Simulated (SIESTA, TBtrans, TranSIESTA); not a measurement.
# Green-function transport: two K(100) faces with their outer planes 3.2 Å apart, part 4 of 5

How does two K(100) faces with their outer planes 3.2 Å apart carry current as the voltage rises? The current runs along the third cell vector; the first and last atoms are layers of the leads.

SIESTA 5.4.2, TranSIESTA 5.4.2 and TBtrans 5.4.2; PBEsol, numerical atomic orbitals (SZP), PseudoDojo norm-conserving files converted to PSML; Green functions with half-infinite leads (the session's first sound run).

So far, transmission at the Fermi level: step 4 (T(E) at 0 V, case first run) 1.14; step 8 (bias 0.5 V) 0.981; step 10 (bias 0.75 V) 0.922; step 11 (bias 1 V) 0.868; step 12 (bias 1.25 V) 0.781.

### Step 13. Transmission and current under bias, case first run, bias 1.5 V

Level of this step: PBEsol, numerical atomic orbitals (SZP), PseudoDojo norm-conserving files converted to PSML; open system by non-equilibrium Green functions (TBtrans).

The self-consistent run for this step, of the same form as before, is left out; it ended after 19 cycles with 0.020 electron out of balance.

The input, TBT.fdf:

```
TS.Voltage 1.5 eV
%block TBT.k
  10 0 0 0.0
  0 10 0 0.0
  0 0 1 0.0
%endblock TBT.k
%block TBT.Contour.line
  from -1.02 eV to 1.02 eV
  delta 0.04 eV
  method mid-rule
%endblock TBT.Contour.line
TBT.T.Bulk true
TBT.DOS.Gf true
TBT.T.Eig 0
TBT.Elecs.Eta 0.0001 eV
%include DEV.fdf
```

Command:

```console
> OMP_NUM_THREADS=1 mpirun -n 4 tbtrans TBT.fdf > main.tbt1.5.out
```

Log:

```text
[set-up: chosen lines alone; mixer, timer, moment and ruler lines and repeats of a warning are left out throughout]
                           *  WELCOME TO TBtrans  *
reinit: Reading from file TBT.fdf
reinit: System Label: DEV
tbt: Number of transport k-points = 52
tbt: Electronic temperature (reference)             =  300.0000 K
tbt: Voltage                                        =    1.5000 Volts
tbt:           >> Electrodes <<
tbt: >> Left
tbt:   Chemical shift                               =    0.750000 eV
tbt:   Electronic temperature                       =  300.000000 K
[...]
tbt:   Chemical shift                               =   -0.750000 eV
tbt:   Electronic temperature                       =  300.000000 K
tbt:   Electrode self-energy imaginary Eta          =  0.1000E-03 eV
ts:              >> TBtrans contour <<
 Left principal cell is perfect!
 Right principal cell is perfect!
Region (4): [A]-device
  [ 5 -- 8 ]
  [ 1 -- 4 ]
  [ 5 -- 8 ]
  [ 9 -- 12 ]
  [ 5 -- 8 ]
Region (2): [TRI] device region
tbt: [memory] sum of electrode and sparse: 594.500 kB
tbt: Estimated file size of DEV.TBT.nc: 1.006 MB
[...]
Currents (ensure entire Fermi function window):
Left -> Right, V [V] / I [A]:  1.50000     V / 0.383828E-04 A
Left -> Right, V [V] / P [W]:  1.50000     V / -.243534E-04 W
```

The job ended after 4.8 s (4 MPI ranks of Arm Neoverse V1, shared host; peak memory 0.2 GiB).

One spin; bias 1.5 V. The transmission by energy, zero at the mean Fermi level:

| energy (eV) | transmission |
| --- | --- |
| -1.000 | 0.190 |
| -0.880 | 0.255 |
| -0.760 | 0.336 |
| -0.640 | 0.401 |
| -0.520 | 0.429 |
| -0.400 | 0.519 |
| -0.280 | 0.578 |
| -0.160 | 0.657 |
| -0.080 | 0.667 |
| -0.040 | 0.632 |
| 0.000 | 0.561 |
| 0.040 | 0.624 |
| 0.160 | 0.756 |
| 0.280 | 0.711 |
| 0.320 | 0.800 |
| 0.400 | 0.723 |
| 0.520 | 0.804 |
| 0.640 | 1.00 |
| 0.760 | 1.05 |
| 0.880 | 1.07 |
| 1.000 | 1.01 |

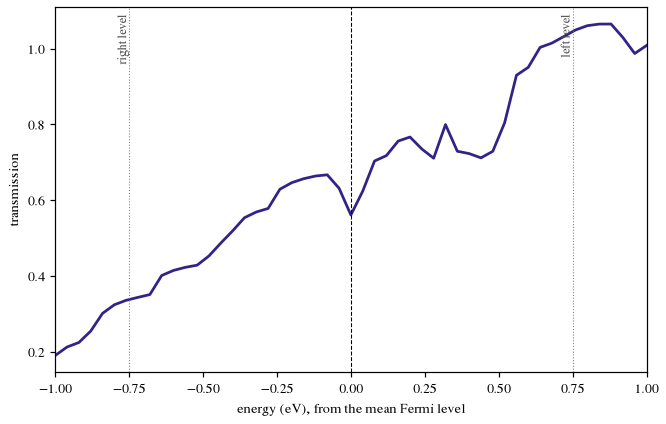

Transmission, plotted against energy.

The current is 76.8 μA for both spins, so I/V is 0.661 G0. TBtrans prints one spin, half of that.

### Step 14. Current against voltage, case first run

This step: PBEsol, numerical atomic orbitals (SZP), PseudoDojo norm-conserving files converted to PSML; open system by non-equilibrium Green functions (SIESTA post-processed).

The currents of all voltages are gathered, beside the estimate that a fixed zero-bias T(E) would give.

Current through one cell, both spins against bias:

| bias (V) | self-consistent (μA) | from the zero-bias transmission (μA) |
| --- | --- | --- |
| 0.000 | 0 | 0 |
| 0.250 | 21.1 | 21.8 |
| 0.500 | 39.3 | 43.7 |
| 0.750 | 52.3 | 65.6 |
| 1.000 | 61.9 | 87.6 |
| 1.250 | 68.4 | 109 |
| 1.500 | 76.8 | 130 |

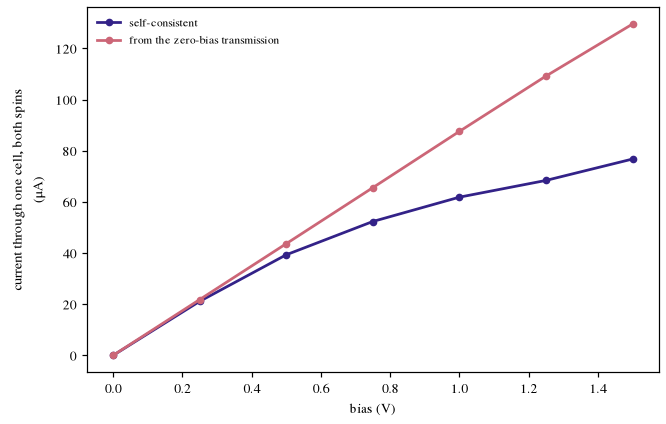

Current through one cell, both spins, plotted against bias.

### Step 15. Self-consistent junction under bias, case bias reversed, bias -0.25 V

This step: PBEsol, numerical atomic orbitals (SZP), PseudoDojo norm-conserving files converted to PSML; open system by non-equilibrium Green functions (TranSIESTA 5.4.2).

The bias is reversed, starting again from a zero-bias density: -0.25 V.

The input, DEV.fdf:

```
SystemLabel DEV
NumberOfAtoms 12
NumberOfSpecies 1
%block ChemicalSpeciesLabel
  1 19 K
%endblock ChemicalSpeciesLabel
LatticeConstant 1.0 Ang
%block LatticeVectors
  5.280000 0.000000 0.000000
  0.000000 5.280000 0.000000
  0.000000 0.000000 32.240000
%endblock LatticeVectors
AtomicCoordinatesFormat Ang
%block AtomicCoordinatesAndAtomicSpecies
  0.000000 0.000000 1.320000 1
  2.640000 2.640000 3.960000 1
  0.000000 0.000000 6.600000 1
  2.640000 2.640000 9.240000 1
  0.000000 0.000000 11.880000 1
  2.640000 2.640000 14.520000 1
  0.000000 0.000000 17.720000 1
  2.640000 2.640000 20.360000 1
  0.000000 0.000000 23.000000 1
  2.640000 2.640000 25.640000 1
  0.000000 0.000000 28.280000 1
  2.640000 2.640000 30.920000 1
%endblock AtomicCoordinatesAndAtomicSpecies
XC.Functional GGA
XC.Authors PBEsol
PAO.BasisSize SZP
PAO.EnergyShift 0.01 Ry
PAO.SplitNorm 0.15
Mesh.Cutoff 300 Ry
ElectronicTemperature 300 K
Spin non-polarized
MaxSCFIterations 120
SCF.MustConverge true
SCF.DM.Tolerance 0.002
SCF.H.Tolerance 0.03 eV
TS.SCF.DM.Tolerance 0.0001
TS.SCF.H.Tolerance 3.675e-04 Ry
SCF.Mixer.Method Pulay
SCF.Mixer.Weight 0.05
SCF.Mixer.History 4
WriteMullikenPop 1
%block kgrid.MonkhorstPack
  6 0 0 0.0
  0 6 0 0.0
  0 0 2 0.0
%endblock kgrid.MonkhorstPack
%block TS.Elecs
  Left
  Right
%endblock TS.Elecs
%block TS.Elec.Left
  HS ELEC.TSHS
  DM-init bulk
  chemical-potential Left
  semi-inf-direction -A3
  electrode-position 1
  bulk true
  Eta 0.0001 eV
  Out-of-core true
  tbt.Out-of-core false
%endblock TS.Elec.Left
%block TS.Elec.Right
  HS ELEC.TSHS
  DM-init bulk
  chemical-potential Right
  semi-inf-direction +A3
  electrode-position end -1
  bulk true
  Eta 0.0001 eV
  Out-of-core true
  tbt.Out-of-core false
%endblock TS.Elec.Right
%block TS.ChemPots
  Left
  Right
%endblock TS.ChemPots
%block TS.ChemPot.Left
  mu V/2
  contour.eq
    begin
      C-Left
      T-Left
    end
%endblock TS.ChemPot.Left
%block TS.Contour.C-Left
  part circle
  from -60.0 eV + V/2 to -10 kT + V/2
  points 40
  method g-legendre
%endblock TS.Contour.C-Left
%block TS.Contour.T-Left
  part tail
  from prev to inf
  points 10
  method g-fermi
%endblock TS.Contour.T-Left
%block TS.ChemPot.Right
  mu -V/2
  contour.eq
    begin
      C-Right
      T-Right
    end
%endblock TS.ChemPot.Right
%block TS.Contour.C-Right
  part circle
  from -60.0 eV - V/2 to -10 kT - V/2
  points 40
  method g-legendre
%endblock TS.Contour.C-Right
%block TS.Contour.T-Right
  part tail
  from prev to inf
  points 10
  method g-fermi
%endblock TS.Contour.T-Right
TS.Elecs.Neglect.Principal true
TS.Contours.Eq.Pole 2.5 eV
%block TS.Contours.nEq
  neq
%endblock TS.Contours.nEq
%block TS.Contour.nEq.neq
  part line
  from -|V|/2 - 5 kT to |V|/2 + 5 kT
  delta 0.02 eV
  method mid-rule
%endblock TS.Contour.nEq.neq
Diag.ParallelOverK true
SaveElectrostaticPotential true
DM.UseSaveDM true
SolutionMethod transiesta
TS.Voltage -0.25 eV
TS.SCF.dQ.Converge false
TS.Contours.nEq.Eta 0.005 eV
```

Command:

```console
> OMP_NUM_THREADS=1 mpirun -n 4 siesta DEV.fdf > reverse.scf-0.25.out
```

Log:

```text
[...]
initatomlists: Number of atoms, orbitals, and projectors:     12    96   216
siesta: k-grid: Number of k-points = 46
ts: Voltage                                         =   -0.2500 Volts
Attempting to read DM, EDM from TSDE file... Succeeded...
InitMesh: MESH = 60 x 60 x 360 = 1296000
[...]
iscf     Eharris(eV)        E_KS(eV)     FreeEng(eV)     dDmax    Ef(eV) dHmax(eV)
[...]
ts-scf:   12   -12931.388053   -12931.389141   -12931.389141  0.000091 -2.801540  0.009054
ts-q:    35.749    35.734     0.262    35.734     0.257  0.177E-02
[...]
ts-scf:   14   -12931.382225   -12931.383610   -12931.383610  0.000307 -2.801540  0.001986
ts-q:    35.749    35.734     0.261    35.734     0.257  0.173E-02
ts-scf:   15   -12931.383245   -12931.383427   -12931.383427  0.000079 -2.801540  0.001748
[...]
SCF Convergence by DM+H criterion
max |DM_out - DM_in|         :     0.0000785303
max |H_out - H_in|      (eV) :     0.0017476485
     Q(TS) - Q(dev)          :     0.0017347081
SCF cycle converged after 15 iterations
Total charge                  [Q]  :    108.00173
Excess charge                [dQ]  :  1.73471E-03
siesta:         Total =   -9786.461914
siesta:         Fermi =      -2.801540
Job completed
```

Elapsed: 28 s, on 4 MPI ranks; peak memory 1 GiB.

Electrostatic, planar mean. Potential energy less that at 0 V, bias -0.25 V against z:

| z (Å) | potential energy less that at 0 V, bias -0.25 V (eV) |
| --- | --- |
| 0 | -0.125 |
| 2 | -0.129 |
| 4 | -0.134 |
| 6 | -0.138 |
| 8 | -0.142 |
| 10 | -0.116 |
| 12 | -0.0678 |
| 14 | -0.0435 |
| 16 | -0.0178 |
| 18 | 0.00576 |
| 20 | 0.0205 |
| 22 | 0.0890 |
| 24 | 0.136 |
| 26 | 0.136 |
| 28 | 0.133 |
| 30 | 0.130 |
| 32 | 0.126 |

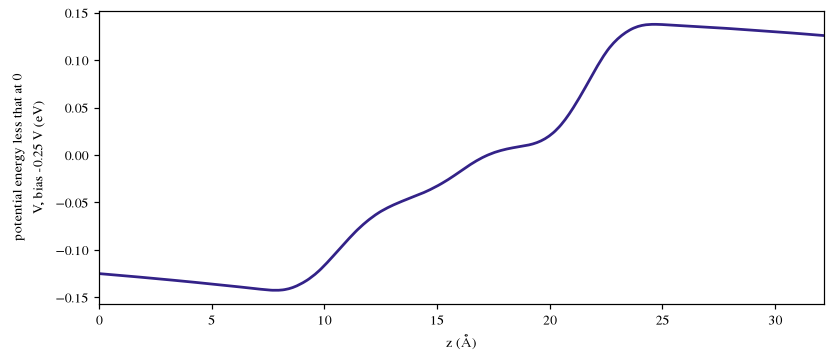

Potential energy less that at 0 V, bias -0.25 V, plotted against z.

The open region is not held to a fixed charge; it ends 0.0017 electron over neutrality, which is small. Over a third of the bias falls in the electrode layers or within 2 Å of them; a longer scattering region was not tried.

### Step 16. Transmission and current under bias, case bias reversed, bias -0.25 V

This step: PBEsol, numerical atomic orbitals (SZP), PseudoDojo norm-conserving files converted to PSML; open system by non-equilibrium Green functions (TBtrans 5.4.2).

TBT.fdf: that of step 13 with these lines changed.

```diff
@@ -1,2 +1,2 @@
-TS.Voltage 1.5 eV
+TS.Voltage -0.25 eV
 %block TBT.k
```

Command:

```console
> OMP_NUM_THREADS=1 mpirun -n 4 tbtrans TBT.fdf > reverse.tbt-0.25.out
```

Log:

```text
[set-up: chosen lines alone; mixer, timer, moment and ruler lines and repeats of a warning are left out throughout]
                           *  WELCOME TO TBtrans  *
reinit: Reading from file TBT.fdf
reinit: System Label: DEV
tbt: Number of transport k-points = 52
tbt: Electronic temperature (reference)             =  300.0000 K
tbt: Voltage                                        =   -0.2500 Volts
tbt:           >> Electrodes <<
tbt: >> Left
tbt:   Chemical shift                               =   -0.125000 eV
tbt:   Electronic temperature                       =  300.000000 K
[...]
tbt:   Chemical shift                               =    0.125000 eV
tbt:   Electronic temperature                       =  300.000000 K
tbt:   Electrode self-energy imaginary Eta          =  0.1000E-03 eV
ts:              >> TBtrans contour <<
 Left principal cell is perfect!
 Right principal cell is perfect!
Region (4): [A]-device
  [ 5 -- 8 ]
  [ 1 -- 4 ]
  [ 5 -- 8 ]
  [ 9 -- 12 ]
  [ 5 -- 8 ]
Region (2): [TRI] device region
tbt: [memory] sum of electrode and sparse: 594.500 kB
tbt: Estimated file size of DEV.TBT.nc: 1.006 MB
[...]
Currents (ensure entire Fermi function window):
Left -> Right, V [V] / I [A]: -.250000     V / -.105615E-04 A
Left -> Right, V [V] / P [W]: -.250000     V / -.137044E-05 W
```

Elapsed: 5 s, on 4 MPI ranks; peak memory 0.21 GiB.

One spin; bias -0.25 V. Table of transmission by energy, zero at the mean Fermi level:

| energy (eV) | transmission |
| --- | --- |
| -1.000 | 0.580 |
| -0.880 | 0.657 |
| -0.760 | 0.662 |
| -0.640 | 0.667 |
| -0.520 | 0.861 |
| -0.400 | 0.861 |
| -0.280 | 0.940 |
| -0.160 | 0.983 |
| -0.040 | 1.06 |
| 0.000 | 1.06 |
| 0.040 | 1.10 |
| 0.160 | 1.18 |
| 0.280 | 1.26 |
| 0.400 | 1.34 |
| 0.520 | 1.36 |
| 0.640 | 1.14 |
| 0.760 | 1.05 |
| 0.800 | 1.18 |
| 0.880 | 0.972 |
| 0.960 | 1.01 |
| 1.000 | 0.849 |

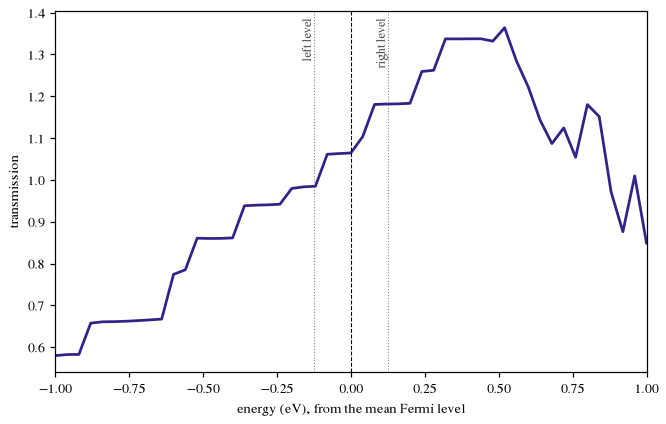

Transmission, plotted against energy.

The current is -21.1 μA for both spins, so I/V is 1.09 G0. TBtrans prints one spin, half of that. By hand: Landauer's sum over the window from -0.125 to 0.125 eV: T at five even points is 0.985, 1.06, 1.06, 1.15, 1.18, Simpson's rule gives a mean of 1.09, and I ≈ 77.48 µS × 1.09 × -0.25 V = -21.2 μA, with sharp Fermi edges.

### Step 17. Transmission and current under bias, case bias reversed, bias -0.5 V

The self-consistent run for this step, of the same form as before, is left out; it ended after 16 cycles with 4.4e-4 electron out of balance.

TBT.fdf: that of step 16 with these lines changed.

```diff
@@ -1,2 +1,2 @@
-TS.Voltage -0.25 eV
+TS.Voltage -0.5 eV
 %block TBT.k
```

Command:

```console
> OMP_NUM_THREADS=1 mpirun -n 4 tbtrans TBT.fdf > reverse.tbt-0.5.out
```

Log:

```text
[set-up: chosen lines alone; mixer, timer, moment and ruler lines and repeats of a warning are left out throughout]
                           *  WELCOME TO TBtrans  *
reinit: Reading from file TBT.fdf
reinit: System Label: DEV
tbt: Number of transport k-points = 52
tbt: Electronic temperature (reference)             =  300.0000 K
tbt: Voltage                                        =   -0.5000 Volts
tbt:           >> Electrodes <<
tbt: >> Left
tbt:   Chemical shift                               =   -0.250000 eV
tbt:   Electronic temperature                       =  300.000000 K
[...]
tbt:   Chemical shift                               =    0.250000 eV
tbt:   Electronic temperature                       =  300.000000 K
tbt:   Electrode self-energy imaginary Eta          =  0.1000E-03 eV
ts:              >> TBtrans contour <<
 Left principal cell is perfect!
 Right principal cell is perfect!
Region (4): [A]-device
  [ 5 -- 8 ]
  [ 1 -- 4 ]
  [ 5 -- 8 ]
  [ 9 -- 12 ]
  [ 5 -- 8 ]
Region (2): [TRI] device region
tbt: [memory] sum of electrode and sparse: 594.500 kB
tbt: Estimated file size of DEV.TBT.nc: 1.006 MB
[...]
Currents (ensure entire Fermi function window):
Left -> Right, V [V] / I [A]: -.500000     V / -.196635E-04 A
Left -> Right, V [V] / P [W]: -.500000     V / -.515666E-05 W
```

It took 4.9 s on 4 MPI ranks; peak memory 0.21 GiB.

One spin; bias -0.5 V. Transmission against energy, zero at the mean Fermi level:

| energy (eV) | transmission |
| --- | --- |
| -1.000 | 0.447 |
| -0.880 | 0.562 |
| -0.760 | 0.637 |
| -0.640 | 0.656 |
| -0.520 | 0.665 |
| -0.400 | 0.844 |
| -0.280 | 0.855 |
| -0.160 | 0.933 |
| -0.040 | 0.977 |
| 0.000 | 0.981 |
| 0.040 | 1.05 |
| 0.160 | 1.09 |
| 0.280 | 1.17 |
| 0.360 | 1.22 |
| 0.400 | 1.19 |
| 0.520 | 1.06 |
| 0.640 | 1.08 |
| 0.720 | 1.21 |
| 0.760 | 1.11 |
| 0.880 | 0.981 |
| 1.000 | 0.894 |

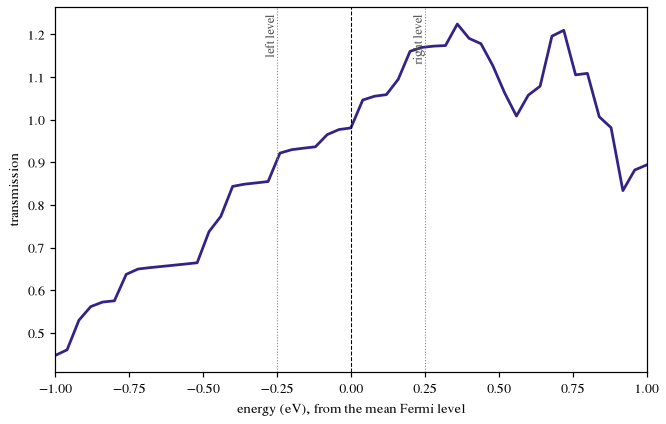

Transmission against energy.

The current is -39.3 μA for both spins, so I/V is 1.02 G0. TBtrans prints one spin, half of that. By hand: Landauer's sum over the window from -0.25 to 0.25 eV: T at five even points is 0.905, 0.936, 0.981, 1.06, 1.17, Simpson's rule gives a mean of 1.00, and I ≈ 77.48 µS × 1.00 × -0.5 V = -38.9 μA, with sharp Fermi edges.

### Step 18. The open system under bias, case bias reversed, bias -0.75 V

This step: PBEsol, numerical atomic orbitals (SZP), PseudoDojo norm-conserving files converted to PSML; open system by non-equilibrium Green functions (TranSIESTA 5.4.2).

The bias moves on to -0.75 V from the last converged density.

DEV.fdf: that of step 15 with these lines changed.

```diff
@@ -135,3 +135,3 @@
 SolutionMethod transiesta
-TS.Voltage -0.25 eV
+TS.Voltage -0.75 eV
 TS.SCF.dQ.Converge false
```

Command:

```console
> OMP_NUM_THREADS=1 mpirun -n 4 siesta DEV.fdf > reverse.scf-0.75.out
```

Log:

```text
[...]
initatomlists: Number of atoms, orbitals, and projectors:     12    96   216
siesta: k-grid: Number of k-points = 46
ts: Voltage                                         =   -0.7500 Volts
Attempting to read DM, EDM from TSDE file... Succeeded...
InitMesh: MESH = 60 x 60 x 360 = 1296000
[...]
iscf     Eharris(eV)        E_KS(eV)     FreeEng(eV)     dDmax    Ef(eV) dHmax(eV)
[...]
ts-scf:   10   -12931.479398   -12931.505912   -12931.505912  0.001514 -2.801540  0.012593
ts-q:    35.813    35.734     0.244    35.734     0.207 -0.197E-02
[...]
ts-scf:   12   -12931.498908   -12931.501455   -12931.501455  0.000141 -2.801540  0.004660
ts-q:    35.813    35.734     0.244    35.734     0.207 -0.227E-02
ts-scf:   13   -12931.500942   -12931.501193   -12931.501193  0.000072 -2.801540  0.003151
[...]
SCF Convergence by DM+H criterion
max |DM_out - DM_in|         :     0.0000722470
max |H_out - H_in|      (eV) :     0.0031507204
     Q(TS) - Q(dev)          :    -0.0022717320
SCF cycle converged after 13 iterations
Total charge                  [Q]  :    107.99773
Excess charge                [dQ]  : -2.27173E-03
siesta:         Total =   -9786.579680
siesta:         Fermi =      -2.801540
Job completed
```

It took 28 s on 4 MPI ranks; peak memory 1 GiB.

Electrostatic, planar mean. Table of potential energy less that at 0 V, bias -0.75 V by z:

| z (Å) | potential energy less that at 0 V, bias -0.75 V (eV) |
| --- | --- |
| 0.0 | -0.375 |
| 2.5 | -0.385 |
| 5.0 | -0.401 |
| 7.5 | -0.422 |
| 10.0 | -0.366 |
| 12.5 | -0.219 |
| 15.0 | -0.125 |
| 17.5 | -0.0817 |
| 20.0 | -0.109 |
| 22.5 | 0.240 |
| 25.0 | 0.375 |
| 27.5 | 0.381 |
| 30.0 | 0.382 |

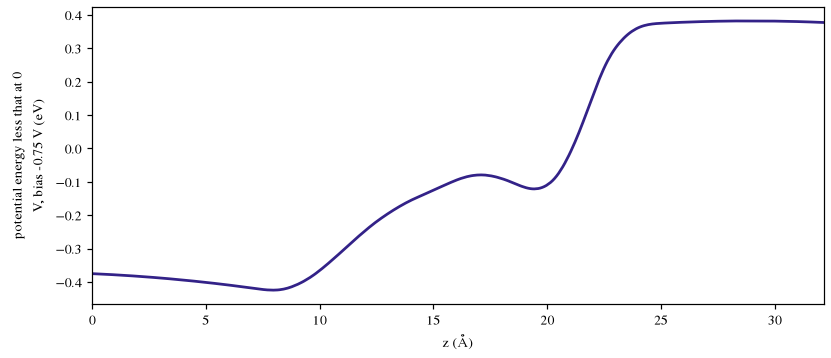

Potential energy less that at 0 V, bias -0.75 V, plotted against z.

The open region is not held to a fixed charge; it ends 0.0023 electron under neutrality, which is small. Over a third of the bias falls in the electrode layers or within 2 Å of them; a longer scattering region was not tried.

### Step 19. Transmission and current under bias, case bias reversed, bias -0.75 V

This step: PBEsol, numerical atomic orbitals (SZP), PseudoDojo norm-conserving files converted to PSML; open system by non-equilibrium Green functions (TBtrans 5.4.2).

TBT.fdf: that of step 17 with these lines changed.

```diff
@@ -1,2 +1,2 @@
-TS.Voltage -0.5 eV
+TS.Voltage -0.75 eV
 %block TBT.k
```

Command:

```console
> OMP_NUM_THREADS=1 mpirun -n 4 tbtrans TBT.fdf > reverse.tbt-0.75.out
```

Log:

```text
[set-up: chosen lines alone; mixer, timer, moment and ruler lines and repeats of a warning are left out throughout]
                           *  WELCOME TO TBtrans  *
reinit: Reading from file TBT.fdf
reinit: System Label: DEV
tbt: Number of transport k-points = 52
tbt: Electronic temperature (reference)             =  300.0000 K
tbt: Voltage                                        =   -0.7500 Volts
tbt:           >> Electrodes <<
tbt: >> Left
tbt:   Chemical shift                               =   -0.375000 eV
tbt:   Electronic temperature                       =  300.000000 K
[...]
tbt:   Chemical shift                               =    0.375000 eV
tbt:   Electronic temperature                       =  300.000000 K
tbt:   Electrode self-energy imaginary Eta          =  0.1000E-03 eV
ts:              >> TBtrans contour <<
 Left principal cell is perfect!
 Right principal cell is perfect!
Region (4): [A]-device
  [ 5 -- 8 ]
  [ 1 -- 4 ]
  [ 5 -- 8 ]
  [ 9 -- 12 ]
  [ 5 -- 8 ]
Region (2): [TRI] device region
tbt: [memory] sum of electrode and sparse: 594.500 kB
tbt: Estimated file size of DEV.TBT.nc: 1.006 MB
[...]
Currents (ensure entire Fermi function window):
Left -> Right, V [V] / I [A]: -.750000     V / -.261725E-04 A
Left -> Right, V [V] / P [W]: -.750000     V / -.103830E-04 W
```

It took 5 s on 4 MPI ranks; peak memory 0.22 GiB.

One spin; bias -0.75 V. Transmission against energy, zero at the mean Fermi level:

| energy (eV) | transmission |
| --- | --- |
| -1.000 | 0.386 |
| -0.840 | 0.440 |
| -0.680 | 0.552 |
| -0.520 | 0.639 |
| -0.400 | 0.659 |
| -0.240 | 0.812 |
| -0.080 | 0.899 |
| 0.000 | 0.922 |
| 0.080 | 0.959 |
| 0.200 | 1.03 |
| 0.240 | 1.02 |
| 0.400 | 0.913 |
| 0.520 | 0.950 |
| 0.600 | 1.11 |
| 0.680 | 1.05 |
| 0.840 | 1.05 |
| 0.920 | 1.19 |
| 1.000 | 1.17 |

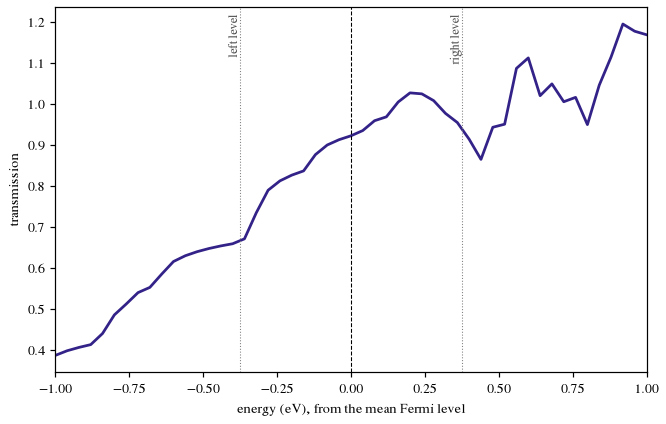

Transmission against energy.

The current is -52.3 μA for both spins, so I/V is 0.901 G0. TBtrans prints one spin, half of that.

(Continued in part 5 of 5.)

[Logs are printed without paths, hosts, clocks, repeated set-up lines and the standing remarks that a program may print on its own settings, such as how far it seeks lower states.]

[Hosts, paths, dates, database ids (printed as entryN), source tags and the programs' standing remarks are cut or masked in the printed files.]

[The hand estimate by Mott's formula is printed only where it lies within 25 % of the full integral.]
